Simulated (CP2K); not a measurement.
# Core excitations of oxalic acid at the C K edge

Oxalic acid (C₂H₂O₄) as a free molecule: its C 1s excitations, computed by linear-response time-dependent DFT in CP2K (PBE with 45 % exact exchange, aug-cc-pVDZ basis) at a relaxed geometry; the core level is corrected by the GW2X method. Each line is drawn as a Gaussian of 0.4 eV full width. The dashed line marks the ionisation threshold.

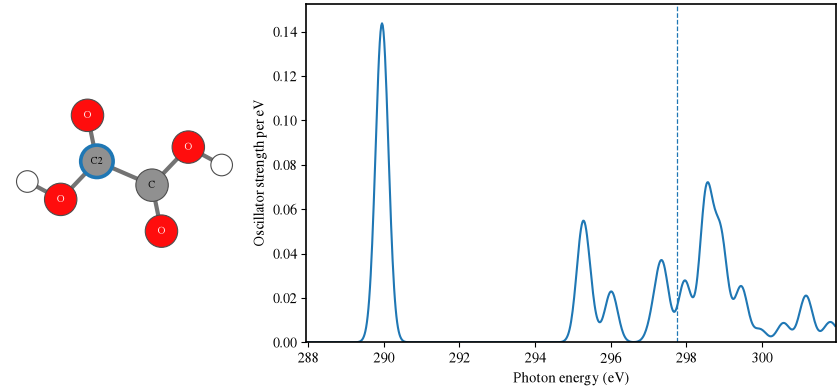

The first maximum lies at 290.0 eV, 7.8 eV below the threshold at 297.7 eV. C2 stands for two atoms with the same bonds; the curves are for one atom. C 1s lines computed in this way lie anywhere from about right to 2.5 eV too high, depending on the molecule; vibrations are left out. Lines above the threshold stand for a continuum and depend on the basis set.

Run time: 9.5 s on 4 threads of Arm Neoverse V2, shared host (CP2K, core-level spectrum, PBEh(45%), all-electron, C2H2O4, 8 atoms, basis aug-cc-pVDZ).
